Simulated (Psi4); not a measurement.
# CH4N2S (thiourea) at MP2/def2-SVPD

What is the vertical ionisation energy of CH4N2S (thiourea) at MP2/def2-SVPD? The job is set up through a Python script.

The results are computed with Psi4 1.11.

## Step 1: Starting point

CH4N2S: 8 atoms, total charge 0, spin state singlet. SMILES: `NC(N)=S`. The coordinates come from a PBE0-D4/def2-TZVP relaxation.

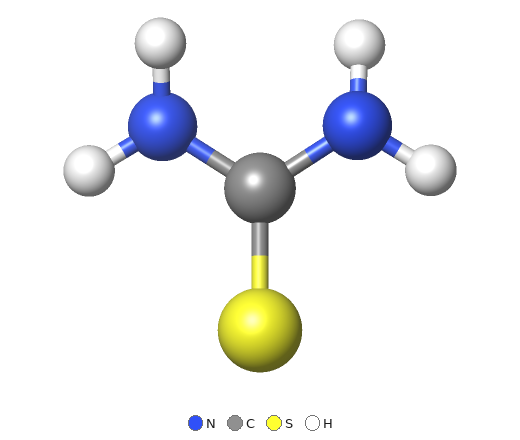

The structure, seen from a chosen angle (nitrogen blue, carbon grey, sulfur yellow, hydrogen white).

## Step 2: The energy at MP2/def2-SVPD

Contents of run.py:

```python
import psi4

psi4.set_memory('1600 MB')
psi4.set_num_threads(1)
psi4.set_output_file('ch4n2s.out', False)

m = psi4.geometry("""
0 1
N      0.139170     1.124690    -0.314810
C     -0.211140    -0.183550    -0.349750
N      0.125480    -0.894630     0.753200
S     -0.991870    -0.862260    -1.643000
H     -0.222080     1.691000    -1.061710
H      0.309600     1.581210     0.566090
H     -0.004930    -1.888350     0.685650
H      0.855790    -0.568120     1.364330
symmetry c1
no_reorient
no_com
""")

psi4.set_options({
    'basis': 'def2-SVPD',
    'puream': True,
    'e_convergence': 1e-09,
    'd_convergence': 1e-08,
    'scf_type': 'pk',
    'num_frozen_docc': 8,
    'mp2_type': 'conv',
})

E, wfn = psi4.energy('mp2', return_wfn=True)
print('E =', round(E, 9))
```

Run with:

```
$ python run.py
```

ch4n2s.out:

```text
Psi4 1.11 release

   => Loading Basis Set <=

    Name: DEF2-SVPD
    Role: ORBITAL
    Keyword: BASIS

         ---------------------------------------------------------
                                   SCF
                              RHF Reference
                        1 Threads,   1525 MiB Core
         ---------------------------------------------------------

  ==> Geometry <==

    Molecular point group: c1
    Full point group: C1

    Geometry (in Angstrom), charge = 0, multiplicity = 1:

       Center              X                  Y                   Z               Mass
    ------------   -----------------  -----------------  -----------------  -----------------
         N            0.139170000000     1.124690000000    -0.314810000000    14.003074004430
         C           -0.211140000000    -0.183550000000    -0.349750000000    12.000000000000
         N            0.125480000000    -0.894630000000     0.753200000000    14.003074004430
[... 4 lines of this table left out ...]
         H            0.855790000000    -0.568120000000     1.364330000000     1.007825032230

  Running in c1 symmetry.

  Rotational constants: A =      0.35598  B =      0.11272  C =      0.08579 [cm^-1]
  Rotational constants: A =  10672.12198  B =   3379.36916  C =   2572.01786 [MHz]
  Nuclear repulsion =  158.226581151710548

[... 71 lines left out ...]
                        Total Energy        Delta E     RMS |[F,P]|
[... 3 lines left out ...]
   @RHF iter   2:  -546.40532508970705   -9.71990e-02   1.51726e-03 DIIS/ADIIS
[... 2 lines left out ...]
   @RHF iter   5:  -546.42172063616727   -1.82609e-04   3.64950e-05 DIIS
[... 2 lines left out ...]
   @RHF iter   8:  -546.42175118017144   -5.86963e-07   1.26575e-06 DIIS
[... 2 lines left out ...]
   @RHF iter  11:  -546.42175124921721   -4.78735e-10   1.88355e-08 DIIS
[... 26 lines left out ...]
    Final Occupation by Irrep:
[... 10 lines left out ...]
    One-Electron Energy =               -1065.7543391633555530
[... 16 lines left out ...]
 Dipole X            :         28.1252464          -27.1096897            1.0155567
[... 22 lines left out ...]
 OEINTS: Overlap, kinetic, potential, dipole, and quadrupole integrals
[... 51 lines left out ...]
  E_CONVERGENCE                 => 1e-09           !
[... 18 lines left out ...]
  MBIS_D_CONVERGENCE            => (empty)
[... 50 lines left out ...]
  R_CONVERGENCE                 => (empty)
[... 21 lines left out ...]

                             MP2

 ==============================================================================
 ==============================================================================
 ==============================================================================

	MO spaces per irreps...

	IRREP   FC    OCC   VIR  FV
	==============================
	   A     8    12    99    0
	==============================

	Memory is   1600 MB
	Cost of iabc is    144 MB
	Cost of abcd is    728 MB
	Switching to the incore algorithm for iabc..
	Switching to the incore algorithm for abcd..

	Computing MP2 energy using SCF MOs (Canonical MP2)...
	==============================================================================
	Nuclear Repulsion Energy (a.u.)    :   158.22658115171055
	SCF Energy (a.u.)                  :  -546.42175124922323
	REF Energy (a.u.)                  :  -546.42175124922323
	Alpha-Alpha Contribution (a.u.)    :    -0.08224852367274
	Alpha-Beta Contribution (a.u.)     :    -0.46373532826867
	Beta-Beta Contribution (a.u.)      :    -0.08224852367274
	Scaled_SS Correlation Energy (a.u.):    -0.05483234911516
	Scaled_OS Correlation Energy (a.u.):    -0.55648239392240
	SCS-MP2 Total Energy (a.u.)        :  -547.03306599226084
	SOS-MP2 Total Energy (a.u.)        :  -546.97823364314559
	SCSN-MP2 Total Energy (a.u.)       :  -546.71126605255131
	SCS-MP2-VDW Total Energy (a.u.)    :  -547.09758099307976
	SOS-PI-MP2 Total Energy (a.u.)     :  -547.07098070879942
	MP2 Correlation Energy (a.u.)      :    -0.62823237561415
	MP2 Total Energy (a.u.)            :  -547.04998362483741
	==============================================================================

	total time  =          3 seconds =       0.05 minutes
```

Standard output:

```text
E = -547.049983625
```

Wall time 7.5 s (1 thread of Intel Xeon 6975P-C (Granite Rapids), shared host); peak memory 0.99 GiB.

## Step 3: The doublet cation

Contents of ch4n2s.xyz:

```xyz
8
CH4N2S
N      0.139170     1.124690    -0.314810
C     -0.211140    -0.183550    -0.349750
N      0.125480    -0.894630     0.753200
S     -0.991870    -0.862260    -1.643000
H     -0.222080     1.691000    -1.061710
H      0.309600     1.581210     0.566090
H     -0.004930    -1.888350     0.685650
H      0.855790    -0.568120     1.364330
```

Contents of run.py:

```python
import psi4

psi4.set_memory('1600 MB')
psi4.set_num_threads(1)
psi4.core.set_output_file('run.log', False)

with open('ch4n2s.xyz') as f:
    atoms = ''.join(f.readlines()[2:])
mol = psi4.geometry('1 2\n' + atoms + 'symmetry c1\nno_reorient\nno_com')

psi4.set_options({
    'basis': 'def2-SVPD',
    'reference': 'uhf',
    'puream': True,
    'e_convergence': 1e-09,
    'd_convergence': 1e-08,
    'scf_type': 'pk',
    'num_frozen_docc': 8,
    'mp2_type': 'conv',
    'maxiter': 100,
})

energy_value = psi4.energy("mp2")
print('E =', round(energy_value, 9))
```

Run with:

```
$ python run.py
```

run.log:

```text
=> Loading Basis Set <=

    Name: DEF2-SVPD
    Role: ORBITAL
    Keyword: BASIS

         ---------------------------------------------------------
                                   SCF
                              UHF Reference
                        1 Threads,   1525 MiB Core
         ---------------------------------------------------------

  ==> Geometry <==

    Molecular point group: c1
    Full point group: C1

    Geometry (in Angstrom), charge = 1, multiplicity = 2:

       Center              X                  Y                   Z               Mass
    ------------   -----------------  -----------------  -----------------  -----------------
         N            0.139170000000     1.124690000000    -0.314810000000    14.003074004430
         C           -0.211140000000    -0.183550000000    -0.349750000000    12.000000000000
         N            0.125480000000    -0.894630000000     0.753200000000    14.003074004430
[... 4 lines of this table left out ...]
         H            0.855790000000    -0.568120000000     1.364330000000     1.007825032230

  Running in c1 symmetry.

  Rotational constants: A =      0.35598  B =      0.11272  C =      0.08579 [cm^-1]
  Rotational constants: A =  10672.12198  B =   3379.36916  C =   2572.01786 [MHz]
  Nuclear repulsion =  158.226581151710548

[... 71 lines left out ...]
                        Total Energy        Delta E     RMS |[F,P]|
[... 4 lines left out ...]
   @UHF iter   3:  -546.15103541028043   -1.85162e-02   4.42959e-04 ADIIS/DIIS
[... 3 lines left out ...]
   @UHF iter   7:  -546.15386584167015   -5.56462e-06   6.55214e-06 DIIS
[... 3 lines left out ...]
   @UHF iter  11:  -546.15387881569222   -5.13636e-06   2.80501e-06 DIIS
[... 3 lines left out ...]
   @UHF iter  15:  -546.15388560180111   -1.42380e-08   1.84686e-07 DIIS
[... 3 lines left out ...]
  Energy and wave function converged.
[... 6 lines left out ...]
   @S   Expected:                5.000000000E-01
[... 53 lines left out ...]
    Nuclear Repulsion Energy =            158.2265811517105476
[... 26 lines left out ...]
 Dipole X            :         26.8781511          -27.1096897           -0.2315386
[... 35 lines left out ...]
  CCL_ENERGY                    => (empty)
[... 55 lines left out ...]
  MAX_MOGRAD_CONVERGENCE        => (empty)
[... 52 lines left out ...]
  R_CONVERGENCE                 => (empty)
[... 18 lines left out ...]
 ==============================================================================
 ==============================================================================
 ==============================================================================

                             MP2

 ==============================================================================
 ==============================================================================
 ==============================================================================

	MO spaces per irreps...

	IRREP   FC   AOCC  BOCC  AVIR    BVIR  FV
	==========================================
	   A     8    12    11    99    100     0
	==========================================

	Computing MP2 energy using SCF MOs (Canonical MP2)...
	==============================================================================
	Nuclear Repulsion Energy (a.u.)    :   158.22658115171055
	SCF Energy (a.u.)                  :  -546.15388560404153
	REF Energy (a.u.)                  :  -546.15388560404153
	Alpha-Alpha Contribution (a.u.)    :    -0.08072894085174
	Alpha-Beta Contribution (a.u.)     :    -0.43724053885636
	Beta-Beta Contribution (a.u.)      :    -0.07088527335877
	Scaled_SS Correlation Energy (a.u.):    -0.05053807140350
	Scaled_OS Correlation Energy (a.u.):    -0.52468864662763
	SCS-MP2 Total Energy (a.u.)        :  -546.72911232207264
	SOS-MP2 Total Energy (a.u.)        :  -546.67857425066916
	SCSN-MP2 Total Energy (a.u.)       :  -546.42072662105204
	SCS-MP2-VDW Total Energy (a.u.)    :  -546.78936060088290
	SOS-PI-MP2 Total Energy (a.u.)     :  -546.76602235844041
	MP2 Correlation Energy (a.u.)      :    -0.58885475306687
	MP2 Total Energy (a.u.)            :  -546.74274035710835
	==============================================================================

	total time  =          4 seconds =       0.07 minutes
```

On the terminal:

```text
E = -546.742740357
```

Run time: 11 s. Hardware: 1 thread of Intel Xeon 6975P-C (Granite Rapids), shared host; peak memory 0.99 GiB.

## Step 4: Outcome

Level: MP2/def2-SVPD, 8 core orbitals frozen.

| quantity | value |
| --- | --- |
| singlet CH4N2S: total energy | -547.04998 Eh |
| singlet CH4N2S: HOMO energy (Hartree–Fock orbitals) | -8.85 eV |
| singlet CH4N2S: LUMO energy (Hartree–Fock orbitals) | 2.35 eV |
| singlet CH4N2S: HOMO–LUMO gap (Hartree–Fock orbitals) | 11.20 eV |
| singlet CH4N2S: correlation energy (8 core orbitals frozen) | -628.2 mEh |
| doublet cation: total energy | -546.74274 Eh |
| doublet cation: HOMO energy (Hartree–Fock orbitals) (highest over α and β) | -16.34 eV |
| doublet cation: LUMO energy (Hartree–Fock orbitals) (lowest over α and β) | -5.96 eV |
| doublet cation: correlation energy (8 core orbitals frozen) | -588.9 mEh |
| doublet cation: ⟨S²⟩ | 0.763 |
| vertical ionisation energy (to the doublet cation) | 8.361 eV |

The vertical ionisation energy comes to 8.36 eV (193 kcal/mol).
